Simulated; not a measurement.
# YbTl3 (AuCu3 type): how the settings move a single-point run

How sensitive is a single-point run of YbTl3 (AuCu3 type) to its settings? A reference run comes first, then three runs with altered input.

Program: an electronic-structure code. Level of theory: reference: DFT PBE, scalar-relativistic, plane waves, PAW. These are calculated values, not measurements.

## Step 1: The system as given

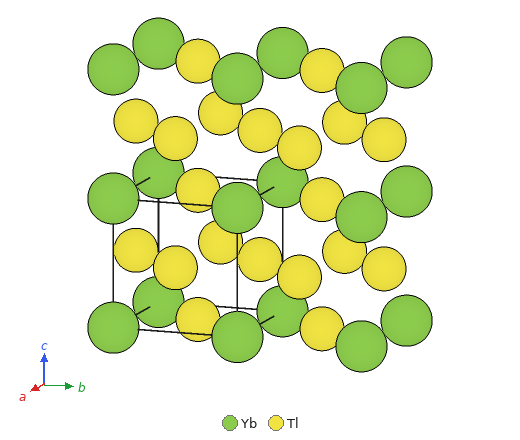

The starting structure, seen slightly off an axis (ytterbium green, thallium yellow). 1×2×2 cells are drawn. Atoms on the faces are drawn again on the opposite ones.

Coordinates:

```
CELL_PARAMETERS angstrom
4.61300 0.00000 0.00000
0.00000 4.61300 0.00000
0.00000 0.00000 4.61300
ATOMIC_POSITIONS crystal
Yb 0.00000 0.00000 0.00000
Tl 0.00000 0.50000 0.50000
Tl 0.50000 0.50000 0.00000
Tl 0.50000 0.00000 0.50000
```

## Step 2: Baseline

input.yaml reads:

```yaml
crystal:
  lattice:
    - [4.6130004011, 0.0, 0.0]
    - [0.0, 4.6130004011, 0.0]
    - [0.0, 0.0, 4.6130004011]
  atoms:
    - { symbol: Yb, position: [0.0, 0.0, 0.0] }
    - { symbol: Tl, position: [0.0, 0.5, 0.5] }
    - { symbol: Tl, position: [0.5, 0.5, 0.0] }
    - { symbol: Tl, position: [0.5, 0.0, 0.5] }
basis:
  ecutwfc: 420
  ecutrho_ratio: 4
kpoints:
  mp_grid: { grid: [6, 6, 6] }
hamiltonian:
  xc: pbe
scf:
  occupations: { method: gaussian, width: 0.05 }
output:
  forces: true
  stress: true
  eigenvalues: true
```

On the command line:

```bash
$ dft run input.yaml --threads 4 --pin off --max-ram 6144MiB --backend cpu --events-out ev --progress --plain --runs-dir out
```

Excerpt of the output:

```text
[...]
Basis set: ecut = 420 eV, 1935 PW (Γ), exchange–correlation on 64×64×64 points (8 copies of the dense FFT grid, shifted against one another)
[...]
k-points: 20 of 216
[...]
SCF iter   1: F=—  HF=-48128.050847 eV  |F-HF|=—  |Δ(HF+E_count)|=         —  Δρ=1.17e-2  dr2=1.50e-1  ethr=1.77e-3  ⟨swp⟩=7.2  Hψ=3147  notcnv=0
preconditioner: auto → Resta (q_TF=auto, 2.534 Å⁻¹)  ε∞=7.1  [insulator: Δε(μ)=0.056 eV  Ē_g=11.896 eV  σ=0.050 eV  W_gap=0.57  n_scr=26 (ndim 8)  ℏωp=29.3 eV  f_vac=0.000  D(μ)=1.46/eV (n_scr^D=6)  ε∞_Penn≈7.1]
SCF iter   2: F=—  HF=-48128.037766 eV  |F-HF|=—  |Δ(HF+E_count)|=   1.31e-2  Δρ=3.54e-3  dr2=2.06e-2  ethr=2.38e-4  ⟨swp⟩=2.1  Hψ=1505  notcnv=0  defer=13
[...]
SCF iter   8: F=—  HF=-48128.033885 eV  |F-HF|=—  |Δ(HF+E_count)|=   1.01e-7  Δρ=2.98e-5  dr2=8.18e-7  ethr=2.88e-9  ⟨swp⟩=2.0  Hψ=805  notcnv=0  defer=4
SCF iter   9: F=-48128.033885 eV  HF=-48128.033885 eV  |F-HF|=5.82e-9  |Δ(HF+E_count)|=   6.12e-8  Δρ=1.84e-6  dr2=3.95e-9  ethr=1.59e-10  ⟨swp⟩=6.6  Hψ=3712  notcnv=0
[...]
SCF converged after 9 iterations
Free energy (F): -48128.033885 eV
[...]
E sigma→0 (E₀):  -48128.032503 eV
[...]
Fermi energy:    13.486979 eV
[...]
  P = ⅓ Tr σ = 7.2736 GPa (72.736 kbar)
[...]
```

It took 1.4 s on 4 threads of Arm Neoverse V2, shared host; peak memory 0.42 GiB.

## Step 3: Changing settings: xc r2scan, dispersion d3bjatm

Edit input.yaml of step 2 so:

```diff
@@ -16,3 +16,4 @@
 hamiltonian:
-  xc: pbe
+  xc: r2scan
+  dispersion: d3bjatm
 scf:
@@ -22,2 +23 @@
   stress: true
-  eigenvalues: true
```

On the command line:

```bash
$ dft run input.yaml --threads 4 --pin off --max-ram 6144MiB --backend cpu --events-out ev --progress --plain --runs-dir out
```

What it wrote, shortened:

```text
Warning: basis.ecutwfc = 420 eV is below the records' recommended 500 eV, and the density's cutoff is lower with it unless basis.ecutrho_ratio is high enough to keep the records' density cutoff: compare with a run at a higher cutoff
Warning: basis.ecutrho_ratio = 4 (ecutrho = 1680 eV) is below the records' recommended 2000 eV
Warning: RAYON_NUM_THREADS=4 ignored (pool sized by the plan → 4); use --threads N
[...]
Pseudopotentials: kind: paw
Pseudopotential: Yb, paw, valence charge 24, recommended cutoff 500 eV (meta_gga), Yb.paw
Pseudopotential: Tl, paw, valence charge 13, recommended cutoff 500 eV (meta_gga), Tl.paw
Functional definition: r2SCAN
[...]
Crystal: 4 atoms, lattice volume = 98.164 Å³
Basis set: ecut = 420 eV, 1935 PW (Γ), exchange–correlation on 128×128×128 points (64 copies of the dense FFT grid, shifted against one another)
Bands: 37, of which v1, the nominal top of the filled ones, is band 32 counted from 1 (31 counted from 0)
Symmetry: 48 space group operations
Space group: Pm-3m (ITA 221), of the structure as read, at distance tolerance 4.6e-5 Å
k-points: 20 of 216
[...]
SCF iter   1: F=—  HF=-48183.339131 eV  |F-HF|=—  |Δ(HF+E_count)|=         —  Δρ=2.74e-2  dr2=6.64e-1  dr2_τ=3.81e-2  ethr=1.77e-3  ⟨swp⟩=6.6  Hψ=2966  notcnv=0
[...]
SCF iter  14: F=-48183.269571 eV  HF=-48183.269571 eV  |F-HF|=3.04e-9  |Δ(HF+E_count)|=   1.28e-8  Δρ=4.75e-7  dr2=2.77e-10  dr2_τ=2.31e-11  ethr=1.34e-10  ⟨swp⟩=4.7  Hψ=2540  notcnv=0
[...]
SCF converged after 14 iterations
Free energy (F): -48183.269571 eV
[...]
E sigma→0 (E₀):  -48183.268190 eV
Entropy (-TS):   -0.002760 eV (-0.690 meV/atom)
Fermi energy:    13.425925 eV
[...]
--- Forces (eV/Å), atoms counted from 1 ---
  atom   1  Yb    -0.00000000     0.00000000     0.00000000
  atom   2  Tl     0.00000000     0.00000000    -0.00000000
  atom   3  Tl     0.00000000     0.00000000     0.00000000
  atom   4  Tl    -0.00000000    -0.00000000     0.00000000
[...]
--- Stress (GPa, compression-positive) ---
        4.388047       0.000000       0.000000
        0.000000       4.388047      -0.000000
        0.000000       0.000000       4.388047
  P = ⅓ Tr σ = 4.3880 GPa (43.880 kbar)
```

Run time: 3.1 s. Hardware: 4 threads of Arm Neoverse V2, shared host; peak memory 0.55 GiB.

Total energies don't compare across a change of functional; the pressure goes from 7.3 to 4.4 GPa. The dispersion term changed too. The cutoff is under what these potentials recommend, as the log warns, so basis error is mixed in. Cost: 14 SCF cycles against 9, 3.1 s against 1.4 s.

## Step 4: Variant: mixing.algorithm msr1, mixing.beta 0.2, n_extra_bands 4

Edit input.yaml of step 2 so:

```diff
@@ -19,2 +19,4 @@
   occupations: { method: gaussian, width: 0.05 }
+  mixing: { algorithm: msr1, beta: 0.2 }
+  n_extra_bands: 4
 output:
@@ -22,2 +24 @@
   stress: true
-  eigenvalues: true
```

On the command line:

```bash
$ dft run input.yaml --threads 4 --pin off --max-ram 6144MiB --backend cpu --events-out ev --progress --plain --runs-dir out
```

What it wrote, shortened:

```text
Warning: RAYON_NUM_THREADS=4 ignored (pool sized by the plan → 4); use --threads N
scf.n_extra_bands = 4 over 32 filled bands (N_el = 63.0): the run solves 36 bands
[...]
[... 1 set-up line as earlier in the session ...]
Pseudopotential: Yb, paw, valence charge 24, recommended cutoff 420 eV (normal), Yb.paw
Pseudopotential: Tl, paw, valence charge 13, recommended cutoff 420 eV (normal), Tl.paw
Functional definition: PBE
[...]
Crystal: 4 atoms, lattice volume = 98.164 Å³
Basis set: ecut = 420 eV, 1935 PW (Γ), exchange–correlation on 64×64×64 points (8 copies of the dense FFT grid, shifted against one another)
Bands: 36, of which v1, the nominal top of the filled ones, is band 32 counted from 1 (31 counted from 0)
[... 2 set-up lines as earlier in the session ...]
k-points: 20 of 216
[...]
SCF iter   1: F=—  HF=-48128.050763 eV  |F-HF|=—  |Δ(HF+E_count)|=         —  Δρ=1.17e-2  dr2=1.49e-1  ethr=1.77e-3  ⟨swp⟩=6.5  Hψ=2811  notcnv=0
[...]
SCF iter  11: F=-48128.033885 eV  HF=-48128.033885 eV  |F-HF|=6.93e-8  |Δ(HF+E_count)|=   4.60e-8  Δρ=6.37e-6  dr2=6.11e-8  ethr=1.23e-10  ⟨swp⟩=3.0  Hψ=3192  notcnv=0
[...]
SCF converged after 11 iterations
Free energy (F): -48128.033885 eV
[...]
E sigma→0 (E₀):  -48128.032503 eV
Entropy (-TS):   -0.002764 eV (-0.691 meV/atom)
Fermi energy:    13.486934 eV
[...]
--- Forces (eV/Å), atoms counted from 1 ---
  atom   1  Yb    -0.00000000     0.00000000     0.00000000
  atom   2  Tl     0.00000000     0.00000000     0.00000000
  atom   3  Tl    -0.00000000     0.00000000    -0.00000000
  atom   4  Tl    -0.00000000    -0.00000000     0.00000000
[...]
--- Stress (GPa, compression-positive) ---
        7.273392      -0.000000       0.000000
       -0.000000       7.273392       0.000000
        0.000000      -0.000000       7.273392
  P = ⅓ Tr σ = 7.2734 GPa (72.734 kbar)
```

Run time: 1.5 s. Hardware: 4 threads of Arm Neoverse V2, shared host; peak memory 0.42 GiB.

With the changed mixing and band count the energy agrees within 0.5 meV/atom. Cost: 11 SCF cycles against 9.

## Step 5: Variant: mp_grid.grid [3, 3, 3]

Edit input.yaml of step 2 so:

```diff
@@ -14,3 +14,3 @@
 kpoints:
-  mp_grid: { grid: [6, 6, 6] }
+  mp_grid: { grid: [3, 3, 3] }
 hamiltonian:
@@ -22,2 +22,5 @@
   stress: true
-  eigenvalues: true
+  write_density: true
+  write_potential: true
+  elf: true
+  volumetric_format: npy
```

On the command line:

```bash
$ dft run input.yaml --threads 4 --pin off --max-ram 6144MiB --backend cpu --events-out ev --progress --plain --runs-dir out
```

What it wrote, shortened:

```text
Warning: RAYON_NUM_THREADS=4 ignored (pool sized by the plan → 4); use --threads N
[...]
[... 4 set-up lines as earlier in the session ...]
[...]
Crystal: 4 atoms, lattice volume = 98.164 Å³
Basis set: ecut = 420 eV, 1935 PW (Γ), exchange–correlation on 64×64×64 points (8 copies of the dense FFT grid, shifted against one another)
Bands: 38, of which v1, the nominal top of the filled ones, is band 32 counted from 1 (31 counted from 0)
[... 2 set-up lines as earlier in the session ...]
k-points: 4 of 27
[...]
SCF iter   1: F=—  HF=-48127.914352 eV  |F-HF|=—  |Δ(HF+E_count)|=         —  Δρ=8.76e-3  dr2=6.29e-2  ethr=1.77e-3  ⟨swp⟩=7.0  Hψ=598  notcnv=0
[...]
SCF iter   7: F=-48127.907400 eV  HF=-48127.907400 eV  |F-HF|=2.76e-8  |Δ(HF+E_count)|=   4.19e-7  Δρ=4.77e-6  dr2=2.14e-8  ethr=1.59e-10  ⟨swp⟩=12.2  Hψ=1375  notcnv=0
[...]
SCF converged after 7 iterations
Free energy (F): -48127.907400 eV
[...]
E sigma→0 (E₀):  -48127.901330 eV
Entropy (-TS):   -0.012140 eV (-3.035 meV/atom)
Fermi energy:    13.429842 eV
[...]
--- Forces (eV/Å), atoms counted from 1 ---
  atom   1  Yb    -0.00000000    -0.00000000    -0.00000000
  atom   2  Tl     0.00000000    -0.00000000     0.00000000
  atom   3  Tl     0.00000000    -0.00000000     0.00000000
  atom   4  Tl    -0.00000000    -0.00000000     0.00000000
[...]
--- Stress (GPa, compression-positive) ---
        6.954340      -0.000000      -0.000000
        0.000000       6.954340       0.000000
        0.000000       0.000000       6.954340
  P = ⅓ Tr σ = 6.9543 GPa (69.543 kbar)
--- Band table (eV) ---
[...]
```

Wall time 0.6 s (4 threads of Arm Neoverse V2, shared host); peak memory 0.35 GiB.

Changing the k-point mesh moves the energy by +31.6 meV/atom, and the pressure goes from 7.3 to 7.0 GPa. The energy is not variational in the mesh, so the sign tells nothing. These settings are too coarse to quote as the system's properties.

## Step 6: Comparison

| run | ending | energy change | pressure (GPa) | gap (eV) | force (eV/Å) | cycles | time |
| --- | --- | --- | --- | --- | --- | --- | --- |
| reference | converged | 0 | 7.3 | 0.00 | 0.00 | 9 | 1.4 s |
| 1: xc r2scan, dispersion d3bjatm | converged | not comparable | 4.4 | 0.00 | 0.00 | 14 | 3.1 s |
| 2: mixing.algorithm msr1, mixing.beta 0.2, n_extra_bands 4 | converged | 0.0 meV/atom | 7.3 | 0.00 | 0.00 | 11 | 1.5 s |
| 3: mp_grid.grid [3, 3, 3] | converged | +31.6 meV/atom | 7.0 | 0.00 | 0.00 | 7 | 0.6 s |

Times don't compare one to one where runs were asked for different outputs or read a saved state (see the inputs); cycles may leave out searches for a lower state.

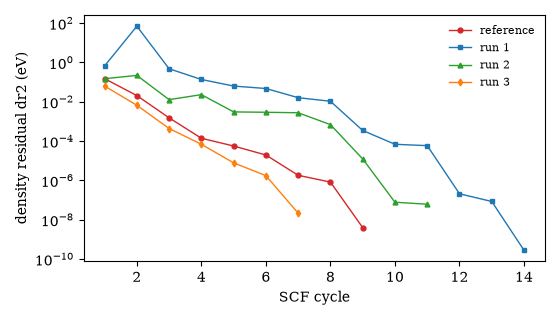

Residual by cycle in the longest SCF loop of each run; runs are numbered as in the table.

Of the converged runs whose energies compare with the reference's, «mp_grid.grid [3, 3, 3]» moves the energy most (+31.6 meV/atom) and «mixing.algorithm msr1, mixing.beta 0.2, n_extra_bands 4» least (0.0 meV/atom). Run 1 ran under the cutoff that the potentials recommend, as the log warns, so basis error is mixed into its values.
